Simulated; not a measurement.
**CH$_{7}$FSSi$_{2}$: molecular dynamics (part 1 of 5)**

The run: molecular dynamics of CH$_{7}$FSSi$_{2}$. Method and program: UKS PBE-D4/6-31G*.

It belongs to a series of runs on one base structure; here: dynamics from the highest image of the converged band. Figures and captions count atoms from 1; the log counts them from 0 in places.

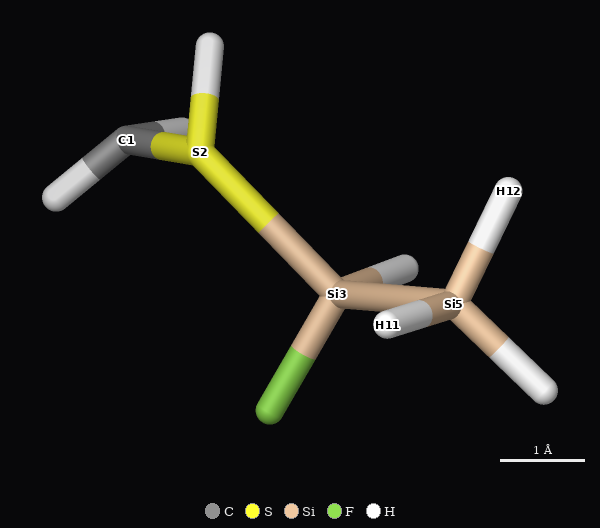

The structure as given in the input (stick view, seen at a tilt; atoms are numbered from 1 in the order of the input). Bond lengths as drawn: C–H 1.10 Å, C–S 1.79 Å, F–Si 1.64 Å, H–S 1.41 Å, H–Si 1.50 to 1.51 Å, Si–Si 2.36 Å and S–Si 2.37 Å.

Key numbers

- outcome: finished
- mean temperature over the second half: 591 K
- trajectory: 200 steps, 100 fs
- ensemble: nve
- temperature in the input: 300.0 K
- time step: 0.5 fs
- potential energy (last step): −30438.3262 eV
- mean-field energy (last step): −30438.0168 eV
- largest force (length of the vector) (last step): 2.226 eV/Å
- hardware: 2 threads of Intel Xeon (Emerald Rapids), 16 GiB of memory available, shared host
- wall time: 6.5 min (CPU time 13 min)
- peak memory: 0.2 GiB

Notes

So short a trajectory is not equilibrated.

The input
```yaml
crystal:
  periodic: [false, false, false]
  atoms:
    - { symbol: C, position_ang: [-1.931904, 1.335439, 1.800367] }
    - { symbol: S, position_ang: [-0.330218, 0.599357, 1.491837] }
    - { symbol: Si, position_ang: [-0.116329, -0.437967, -0.623735] }
    - { symbol: F, position_ang: [-1.259096, -1.614007, -0.64767] }
    - { symbol: Si, position_ang: [2.020272, -1.210802, -1.24489] }
    - { symbol: H, position_ang: [-2.253801, 2.021221, 1.009511] }
    - { symbol: H, position_ang: [-2.698479, 0.642411, 2.165854] }
    - { symbol: H, position_ang: [-0.293431, 1.990415, 1.745912] }
    - { symbol: H, position_ang: [-0.587615, 0.643295, -1.564569] }
    - { symbol: H, position_ang: [2.079173, -1.760454, -2.642533] }
    - { symbol: H, position_ang: [2.521551, -2.250223, -0.287229] }
    - { symbol: H, position_ang: [2.926876, -0.013885, -1.169056] }
magnetization:
  spin_polarized: true
basis:
  gaussian: { orbitals: "6-31G*" }
hamiltonian:
  xc: pbe
  dispersion: d4
md:
  timestep: 0.5
  n_steps: 200
  ensemble: nve
  temperature: 300.0
  initial_velocities: maxwell_boltzmann
  seed: 11225
```

Command:
```bash
dft run input.yaml --threads 2 --pin off --max-ram 3072MiB --backend cpu --events-out ev --progress --plain --runs-dir out
```

What the program printed
```
Engine: dft, x86_64-unknown-linux-gnu
Functional definition: PBE
  parameter kappa = 0.804
  parameter beta = 0.06672455060314922
  exchange = pbe_x(kappa = kappa, mu = beta*pi^2/3)
  correlation = pbe_c(beta = beta)
1229 factors; their error is unknown
mean field evaluation 1: about -30428.5582 eV, gradient 4.3e1 eV
mean field evaluation 2: about -30372.5916 eV, gradient 9.4e1 eV
mean field evaluation 4: about -30433.1978 eV, gradient 2.5e1 eV
mean field evaluation 8: about -30437.7801 eV, gradient 1.8e-1 eV
mean field evaluation 16: about -30437.6751 eV, gradient 5.2e-4 eV
mean field -30437.67505795 eV, -1118.5639269824 hartree, gradient 2.5e-5 eV, S^2 0.000000; 2 other end points of the search recorded, 0 dependent functions left out
the calculation of the forces begins
reference -30437.67510015 eV, -1118.5639285334 hartree; 33, 33 occupied and 68, 68 virtual orbitals, 1229 factors
md step     0: t =     0.00 fs  T =   300.0 K  F+E_penalty+E_count = -30437.96360143 eV  E_kin = 0.387780 eV  conserved = -30437.57582143 eV  (50 SCF iters)
these checks for a lower state are left out or cut short: starts, cluster_reference, orbital_swaps, neighbouring_geometries, increment
1229 factors; their error is unknown
mean field evaluation 32: about -30437.6667 eV, gradient 1.0e-5 eV
mean field -30437.66666442 eV, -1118.5636185259 hartree, gradient 1.0e-5 eV, S^2 0.000000; 0 other end points of the search recorded, 0 dependent functions left out
the calculation of the forces begins
reference -30437.66670663 eV, -1118.5636200772 hartree; 33, 33 occupied and 68, 68 virtual orbitals, 1229 factors
md step     1: t =     0.50 fs  T =   293.6 K  F+E_penalty+E_count = -30437.95517017 eV  E_kin = 0.379512 eV  conserved = -30437.57565863 eV  (36 SCF iters, 3 dispersion substeps)
[... from here on the SCF iterations and repeated set-up lines of each step are left out, up to the last step ...]
md step     2: t =     1.00 fs  T =   275.4 K  F+E_penalty+E_count = -30437.93128901 eV  E_kin = 0.356021 eV  conserved = -30437.57526774 eV  (35 SCF iters, 3 dispersion substeps)
md step     3: t =     1.50 fs  T =   250.1 K  F+E_penalty+E_count = -30437.89807289 eV  E_kin = 0.323305 eV  conserved = -30437.57476777 eV  (35 SCF iters, 3 dispersion substeps)
md step     4: t =     2.00 fs  T =   223.7 K  F+E_penalty+E_count = -30437.86341690 eV  E_kin = 0.289134 eV  conserved = -30437.57428266 eV  (35 SCF iters, 3 dispersion substeps)
md step     5: t =     2.50 fs  T =   202.0 K  F+E_penalty+E_count = -30437.83501888 eV  E_kin = 0.261101 eV  conserved = -30437.57391835 eV  (36 SCF iters, 3 dispersion substeps)
md step     6: t =     3.00 fs  T =   189.5 K  F+E_penalty+E_count = -30437.81866754 eV  E_kin = 0.244920 eV  conserved = -30437.57374776 eV  (36 SCF iters, 3 dispersion substeps)
md step     7: t =     3.50 fs  T =   188.2 K  F+E_penalty+E_count = -30437.81707497 eV  E_kin = 0.243277 eV  conserved = -30437.57379755 eV  (36 SCF iters, 3 dispersion substeps)
md step     8: t =     4.00 fs  T =   197.6 K  F+E_penalty+E_count = -30437.82945875 eV  E_kin = 0.255415 eV  conserved = -30437.57404393 eV  (35 SCF iters, 3 dispersion substeps)
md step     9: t =     4.50 fs  T =   214.7 K  F+E_penalty+E_count = -30437.85192809 eV  E_kin = 0.277508 eV  conserved = -30437.57442007 eV  (35 SCF iters, 3 dispersion substeps)
md step    10: t =     5.00 fs  T =   235.0 K  F+E_penalty+E_count = -30437.87856702 eV  E_kin = 0.303739 eV  conserved = -30437.57482755 eV  (36 SCF iters, 3 dispersion substeps)
md step    11: t =     5.50 fs  T =   253.7 K  F+E_penalty+E_count = -30437.90302196 eV  E_kin = 0.327872 eV  conserved = -30437.57515004 eV  (36 SCF iters, 3 dispersion substeps)
md step    12: t =     6.00 fs  T =   267.0 K  F+E_penalty+E_count = -30437.92035638 eV  E_kin = 0.345083 eV  conserved = -30437.57527369 eV  (36 SCF iters, 3 dispersion substeps)
md step    13: t =     6.50 fs  T =   273.6 K  F+E_penalty+E_count = -30437.92882392 eV  E_kin = 0.353702 eV  conserved = -30437.57512232 eV  (35 SCF iters, 3 dispersion substeps)
md step    14: t =     7.00 fs  T =   275.6 K  F+E_penalty+E_count = -30437.93097973 eV  E_kin = 0.356269 eV  conserved = -30437.57471062 eV  (36 SCF iters, 3 dispersion substeps)
md step    15: t =     7.50 fs  T =   277.9 K  F+E_penalty+E_count = -30437.93335475 eV  E_kin = 0.359175 eV  conserved = -30437.57417975 eV  (35 SCF iters, 3 dispersion substeps)
md step    16: t =     8.00 fs  T =   286.6 K  F+E_penalty+E_count = -30437.94423302 eV  E_kin = 0.370470 eV  conserved = -30437.57376263 eV  (35 SCF iters, 3 dispersion substeps)
md step    17: t =     8.50 fs  T =   306.7 K  F+E_penalty+E_count = -30437.97014048 eV  E_kin = 0.396483 eV  conserved = -30437.57365734 eV  (34 SCF iters, 3 dispersion substeps)
md step    18: t =     9.00 fs  T =   339.6 K  F+E_penalty+E_count = -30438.01289567 eV  E_kin = 0.438995 eV  conserved = -30437.57390074 eV  (34 SCF iters, 3 dispersion substeps)
md step    19: t =     9.50 fs  T =   382.7 K  F+E_penalty+E_count = -30438.06907460 eV  E_kin = 0.494727 eV  conserved = -30437.57434798 eV  (34 SCF iters, 3 dispersion substeps)
md step    20: t =    10.00 fs  T =   431.2 K  F+E_penalty+E_count = -30438.13214043 eV  E_kin = 0.557355 eV  conserved = -30437.57478584 eV  (34 SCF iters, 3 dispersion substeps)
md step    21: t =    10.50 fs  T =   480.1 K  F+E_penalty+E_count = -30438.19563398 eV  E_kin = 0.620569 eV  conserved = -30437.57506456 eV  (34 SCF iters, 3 dispersion substeps)
md step    22: t =    11.00 fs  T =   526.3 K  F+E_penalty+E_count = -30438.25548695 eV  E_kin = 0.680333 eV  conserved = -30437.57515392 eV  (34 SCF iters, 3 dispersion substeps)
md step    23: t =    11.50 fs  T =   569.0 K  F+E_penalty+E_count = -30438.31058111 eV  E_kin = 0.735467 eV  conserved = -30437.57511380 eV  (34 SCF iters, 3 dispersion substeps)
md step    24: t =    12.00 fs  T =   608.7 K  F+E_penalty+E_count = -30438.36188780 eV  E_kin = 0.786848 eV  conserved = -30437.57503966 eV  (34 SCF iters, 3 dispersion substeps)
md step    25: t =    12.50 fs  T =   646.8 K  F+E_penalty+E_count = -30438.41100662 eV  E_kin = 0.835991 eV  conserved = -30437.57501525 eV  (34 SCF iters, 3 dispersion substeps)
md step    26: t =    13.00 fs  T =   683.7 K  F+E_penalty+E_count = -30438.45883666 eV  E_kin = 0.883750 eV  conserved = -30437.57508698 eV  (34 SCF iters, 3 dispersion substeps)
md step    27: t =    13.50 fs  T =   719.1 K  F+E_penalty+E_count = -30438.50480419 eV  E_kin = 0.929548 eV  conserved = -30437.57525649 eV  (34 SCF iters, 3 dispersion substeps)
md step    28: t =    14.00 fs  T =   751.4 K  F+E_penalty+E_count = -30438.54676822 eV  E_kin = 0.971274 eV  conserved = -30437.57549387 eV  (44 SCF iters, 3 dispersion substeps)
md step    29: t =    14.50 fs  T =   778.0 K  F+E_penalty+E_count = -30438.58145504 eV  E_kin = 1.005703 eV  conserved = -30437.57575214 eV  (35 SCF iters, 3 dispersion substeps)
md step    30: t =    15.00 fs  T =   796.2 K  F+E_penalty+E_count = -30438.60516504 eV  E_kin = 1.029178 eV  conserved = -30437.57598676 eV  (35 SCF iters, 3 dispersion substeps)
md step    31: t =    15.50 fs  T =   803.3 K  F+E_penalty+E_count = -30438.61448648 eV  E_kin = 1.038324 eV  conserved = -30437.57616237 eV  (35 SCF iters, 3 dispersion substeps)
md step    32: t =    16.00 fs  T =   797.3 K  F+E_penalty+E_count = -30438.60689856 eV  E_kin = 1.030649 eV  conserved = -30437.57624949 eV  (35 SCF iters, 3 dispersion substeps)
md step    33: t =    16.50 fs  T =   777.6 K  F+E_penalty+E_count = -30438.58129298 eV  E_kin = 1.005078 eV  conserved = -30437.57621483 eV  (35 SCF iters, 3 dispersion substeps)
md step    34: t =    17.00 fs  T =   744.6 K  F+E_penalty+E_count = -30438.53851591 eV  E_kin = 0.962493 eV  conserved = -30437.57602295 eV  (36 SCF iters, 3 dispersion substeps)
md step    35: t =    17.50 fs  T =   701.1 K  F+E_penalty+E_count = -30438.48191412 eV  E_kin = 0.906264 eV  conserved = -30437.57565032 eV  (35 SCF iters, 3 dispersion substeps)
md step    36: t =    18.00 fs  T =   651.8 K  F+E_penalty+E_count = -30438.41762960 eV  E_kin = 0.842510 eV  conserved = -30437.57511917 eV  (35 SCF iters, 3 dispersion substeps)
md step    37: t =    18.50 fs  T =   603.1 K  F+E_penalty+E_count = -30438.35412420 eV  E_kin = 0.779587 eV  conserved = -30437.57453757 eV  (35 SCF iters, 3 dispersion substeps)
md step    38: t =    19.00 fs  T =   561.9 K  F+E_penalty+E_count = -30438.30042851 eV  E_kin = 0.726336 eV  conserved = -30437.57409270 eV  (35 SCF iters, 3 dispersion substeps)
md step    39: t =    19.50 fs  T =   533.3 K  F+E_penalty+E_count = -30438.26326012 eV  E_kin = 0.689285 eV  conserved = -30437.57397509 eV  (35 SCF iters, 3 dispersion substeps)
md step    40: t =    20.00 fs  T =   518.3 K  F+E_penalty+E_count = -30438.24419105 eV  E_kin = 0.669933 eV  conserved = -30437.57425773 eV  (35 SCF iters, 3 dispersion substeps)
md step    41: t =    20.50 fs  T =   513.5 K  F+E_penalty+E_count = -30438.23860529 eV  E_kin = 0.663773 eV  conserved = -30437.57483248 eV  (35 SCF iters, 3 dispersion substeps)
md step    42: t =    21.00 fs  T =   512.1 K  F+E_penalty+E_count = -30438.23735152 eV  E_kin = 0.661885 eV  conserved = -30437.57546646 eV  (35 SCF iters, 3 dispersion substeps)
md step    43: t =    21.50 fs  T =   506.2 K  F+E_penalty+E_count = -30438.23027122 eV  E_kin = 0.654338 eV  conserved = -30437.57593302 eV  (35 SCF iters, 3 dispersion substeps)
md step    44: t =    22.00 fs  T =   490.2 K  F+E_penalty+E_count = -30438.20970463 eV  E_kin = 0.633596 eV  conserved = -30437.57610856 eV  (35 SCF iters, 3 dispersion substeps)
md step    45: t =    22.50 fs  T =   461.5 K  F+E_penalty+E_count = -30438.17249069 eV  E_kin = 0.596502 eV  conserved = -30437.57598914 eV  (35 SCF iters, 3 dispersion substeps)
md step    46: t =    23.00 fs  T =   421.2 K  F+E_penalty+E_count = -30438.12014995 eV  E_kin = 0.544502 eV  conserved = -30437.57564805 eV  (35 SCF iters, 3 dispersion substeps)
md step    47: t =    23.50 fs  T =   373.4 K  F+E_penalty+E_count = -30438.05783014 eV  E_kin = 0.482645 eV  conserved = -30437.57518469 eV  (35 SCF iters, 3 dispersion substeps)
md step    48: t =    24.00 fs  T =   323.5 K  F+E_penalty+E_count = -30437.99278681 eV  E_kin = 0.418099 eV  conserved = -30437.57468732 eV  (35 SCF iters, 3 dispersion substeps)
md step    49: t =    24.50 fs  T =   277.5 K  F+E_penalty+E_count = -30437.93293798 eV  E_kin = 0.358711 eV  conserved = -30437.57422747 eV  (36 SCF iters, 3 dispersion substeps)
md step    50: t =    25.00 fs  T =   241.2 K  F+E_penalty+E_count = -30437.88565294 eV  E_kin = 0.311786 eV  conserved = -30437.57386730 eV  (36 SCF iters, 3 dispersion substeps)
md step    51: t =    25.50 fs  T =   219.0 K  F+E_penalty+E_count = -30437.85671077 eV  E_kin = 0.283048 eV  conserved = -30437.57366280 eV  (36 SCF iters, 3 dispersion substeps)
md step    52: t =    26.00 fs  T =   213.3 K  F+E_penalty+E_count = -30437.84937357 eV  E_kin = 0.275713 eV  conserved = -30437.57366059 eV  (36 SCF iters, 3 dispersion substeps)
md step    53: t =    26.50 fs  T =   224.2 K  F+E_penalty+E_count = -30437.86368637 eV  E_kin = 0.289813 eV  conserved = -30437.57387327 eV  (44 SCF iters, 3 dispersion substeps)
md step    54: t =    27.00 fs  T =   249.2 K  F+E_penalty+E_count = -30437.89634265 eV  E_kin = 0.322085 eV  conserved = -30437.57425770 eV  (35 SCF iters, 3 dispersion substeps)
md step    55: t =    27.50 fs  T =   283.7 K  F+E_penalty+E_count = -30437.94143599 eV  E_kin = 0.366728 eV  conserved = -30437.57470832 eV  (35 SCF iters, 3 dispersion substeps)
md step    56: t =    28.00 fs  T =   322.7 K  F+E_penalty+E_count = -30437.99214957 eV  E_kin = 0.417068 eV  conserved = -30437.57508137 eV  (35 SCF iters, 3 dispersion substeps)
md step    57: t =    28.50 fs  T =   361.9 K  F+E_penalty+E_count = -30438.04297706 eV  E_kin = 0.467728 eV  conserved = -30437.57524891 eV  (35 SCF iters, 3 dispersion substeps)
md step    58: t =    29.00 fs  T =   399.5 K  F+E_penalty+E_count = -30438.09162351 eV  E_kin = 0.516452 eV  conserved = -30437.57517179 eV  (34 SCF iters, 3 dispersion substeps)
md step    59: t =    29.50 fs  T =   436.8 K  F+E_penalty+E_count = -30438.13951557 eV  E_kin = 0.564568 eV  conserved = -30437.57494751 eV  (35 SCF iters, 3 dispersion substeps)
md step    60: t =    30.00 fs  T =   476.1 K  F+E_penalty+E_count = -30438.19024866 eV  E_kin = 0.615467 eV  conserved = -30437.57478129 eV  (35 SCF iters, 3 dispersion substeps)
md step    61: t =    30.50 fs  T =   519.6 K  F+E_penalty+E_count = -30438.24648994 eV  E_kin = 0.671631 eV  conserved = -30437.57485879 eV  (35 SCF iters, 3 dispersion substeps)
md step    62: t =    31.00 fs  T =   566.3 K  F+E_penalty+E_count = -30438.30723546 eV  E_kin = 0.732032 eV  conserved = -30437.57520364 eV  (35 SCF iters, 3 dispersion substeps)
md step    63: t =    31.50 fs  T =   612.6 K  F+E_penalty+E_count = -30438.36745944 eV  E_kin = 0.791807 eV  conserved = -30437.57565275 eV  (34 SCF iters, 3 dispersion substeps)
md step    64: t =    32.00 fs  T =   653.4 K  F+E_penalty+E_count = -30438.42050236 eV  E_kin = 0.844524 eV  conserved = -30437.57597818 eV  (34 SCF iters, 3 dispersion substeps)
md step    65: t =    32.50 fs  T =   685.0 K  F+E_penalty+E_count = -30438.46147270 eV  E_kin = 0.885437 eV  conserved = -30437.57603582 eV  (34 SCF iters, 3 dispersion substeps)
md step    66: t =    33.00 fs  T =   706.8 K  F+E_penalty+E_count = -30438.48945745 eV  E_kin = 0.913623 eV  conserved = -30437.57583443 eV  (34 SCF iters, 3 dispersion substeps)
md step    67: t =    33.50 fs  T =   721.0 K  F+E_penalty+E_count = -30438.50749576 eV  E_kin = 0.931998 eV  conserved = -30437.57549770 eV  (34 SCF iters, 3 dispersion substeps)
md step    68: t =    34.00 fs  T =   731.5 K  F+E_penalty+E_count = -30438.52077376 eV  E_kin = 0.945588 eV  conserved = -30437.57518570 eV  (35 SCF iters, 3 dispersion substeps)
md step    69: t =    34.50 fs  T =   742.1 K  F+E_penalty+E_count = -30438.53421613 eV  E_kin = 0.959195 eV  conserved = -30437.57502151 eV  (35 SCF iters, 3 dispersion substeps)
md step    70: t =    35.00 fs  T =   754.7 K  F+E_penalty+E_count = -30438.55058843 eV  E_kin = 0.975536 eV  conserved = -30437.57505211 eV  (35 SCF iters, 3 dispersion substeps)
md step    71: t =    35.50 fs  T =   769.4 K  F+E_penalty+E_count = -30438.56971625 eV  E_kin = 0.994466 eV  conserved = -30437.57525016 eV  (35 SCF iters, 3 dispersion substeps)
md step    72: t =    36.00 fs  T =   783.9 K  F+E_penalty+E_count = -30438.58882307 eV  E_kin = 1.013279 eV  conserved = -30437.57554424 eV  (35 SCF iters, 3 dispersion substeps)
md step    73: t =    36.50 fs  T =   795.1 K  F+E_penalty+E_count = -30438.60355594 eV  E_kin = 1.027699 eV  conserved = -30437.57585717 eV  (35 SCF iters, 3 dispersion substeps)
md step    74: t =    37.00 fs  T =   799.2 K  F+E_penalty+E_count = -30438.60914967 eV  E_kin = 1.033021 eV  conserved = -30437.57612874 eV  (35 SCF iters, 3 dispersion substeps)
md step    75: t =    37.50 fs  T =   793.0 K  F+E_penalty+E_count = -30438.60137538 eV  E_kin = 1.025056 eV  conserved = -30437.57631928 eV  (35 SCF iters, 3 dispersion substeps)
md step    76: t =    38.00 fs  T =   774.3 K  F+E_penalty+E_count = -30438.57721982 eV  E_kin = 1.000825 eV  conserved = -30437.57639509 eV  (35 SCF iters, 3 dispersion substeps)
md step    77: t =    38.50 fs  T =   742.0 K  F+E_penalty+E_count = -30438.53546824 eV  E_kin = 0.959151 eV  conserved = -30437.57631727 eV  (35 SCF iters, 3 dispersion substeps)
md step    78: t =    39.00 fs  T =   697.3 K  F+E_penalty+E_count = -30438.47732420 eV  E_kin = 0.901273 eV  conserved = -30437.57605109 eV  (35 SCF iters, 3 dispersion substeps)
md step    79: t =    39.50 fs  T =   643.1 K  F+E_penalty+E_count = -30438.40690700 eV  E_kin = 0.831306 eV  conserved = -30437.57560105 eV  (40 SCF iters, 3 dispersion substeps)
md step    80: t =    40.00 fs  T =   584.9 K  F+E_penalty+E_count = -30438.33110260 eV  E_kin = 0.756051 eV  conserved = -30437.57505124 eV  (35 SCF iters, 3 dispersion substeps)
md step    81: t =    40.50 fs  T =   528.9 K  F+E_penalty+E_count = -30438.25820037 eV  E_kin = 0.683631 eV  conserved = -30437.57456971 eV  (35 SCF iters, 3 dispersion substeps)
md step    82: t =    41.00 fs  T =   480.5 K  F+E_penalty+E_count = -30438.19537206 eV  E_kin = 0.621046 eV  conserved = -30437.57432598 eV  (35 SCF iters, 3 dispersion substeps)
md step    83: t =    41.50 fs  T =   442.4 K  F+E_penalty+E_count = -30438.14619006 eV  E_kin = 0.571813 eV  conserved = -30437.57437751 eV  (35 SCF iters, 3 dispersion substeps)
md step    84: t =    42.00 fs  T =   414.1 K  F+E_penalty+E_count = -30438.10983461 eV  E_kin = 0.535217 eV  conserved = -30437.57461796 eV  (34 SCF iters, 3 dispersion substeps)
md step    85: t =    42.50 fs  T =   392.9 K  F+E_penalty+E_count = -30438.08266120 eV  E_kin = 0.507805 eV  conserved = -30437.57485652 eV  (34 SCF iters, 3 dispersion substeps)
md step    86: t =    43.00 fs  T =   376.1 K  F+E_penalty+E_count = -30438.06103280 eV  E_kin = 0.486089 eV  conserved = -30437.57494365 eV  (34 SCF iters, 3 dispersion substeps)
md step    87: t =    43.50 fs  T =   362.6 K  F+E_penalty+E_count = -30438.04356400 eV  E_kin = 0.468715 eV  conserved = -30437.57484900 eV  (34 SCF iters, 3 dispersion substeps)
md step    88: t =    44.00 fs  T =   353.5 K  F+E_penalty+E_count = -30438.03160694 eV  E_kin = 0.456952 eV  conserved = -30437.57465481 eV  (35 SCF iters, 3 dispersion substeps)
md step    89: t =    44.50 fs  T =   350.9 K  F+E_penalty+E_count = -30438.02804626 eV  E_kin = 0.453553 eV  conserved = -30437.57449310 eV  (35 SCF iters, 3 dispersion substeps)
md step    90: t =    45.00 fs  T =   356.5 K  F+E_penalty+E_count = -30438.03531433 eV  E_kin = 0.460843 eV  conserved = -30437.57447099 eV  (35 SCF iters, 3 dispersion substeps)
md step    91: t =    45.50 fs  T =   370.7 K  F+E_penalty+E_count = -30438.05375189 eV  E_kin = 0.479134 eV  conserved = -30437.57461827 eV  (36 SCF iters, 3 dispersion substeps)
md step    92: t =    46.00 fs  T =   391.6 K  F+E_penalty+E_count = -30438.08111514 eV  E_kin = 0.506232 eV  conserved = -30437.57488280 eV  (36 SCF iters, 3 dispersion substeps)
md step    93: t =    46.50 fs  T =   416.3 K  F+E_penalty+E_count = -30438.11332150 eV  E_kin = 0.538148 eV  conserved = -30437.57517373 eV  (36 SCF iters, 3 dispersion substeps)
md step    94: t =    47.00 fs  T =   441.3 K  F+E_penalty+E_count = -30438.14582800 eV  E_kin = 0.570415 eV  conserved = -30437.57541257 eV  (35 SCF iters, 3 dispersion substeps)
md step    95: t =    47.50 fs  T =   463.6 K  F+E_penalty+E_count = -30438.17485228 eV  E_kin = 0.599288 eV  conserved = -30437.57556411 eV  (35 SCF iters, 3 dispersion substeps)
md step    96: t =    48.00 fs  T =   481.5 K  F+E_penalty+E_count = -30438.19797865 eV  E_kin = 0.622349 eV  conserved = -30437.57562939 eV  (36 SCF iters, 3 dispersion substeps)
md step    97: t =    48.50 fs  T =   494.1 K  F+E_penalty+E_count = -30438.21422667 eV  E_kin = 0.638609 eV  conserved = -30437.57561759 eV  (35 SCF iters, 3 dispersion substeps)
```
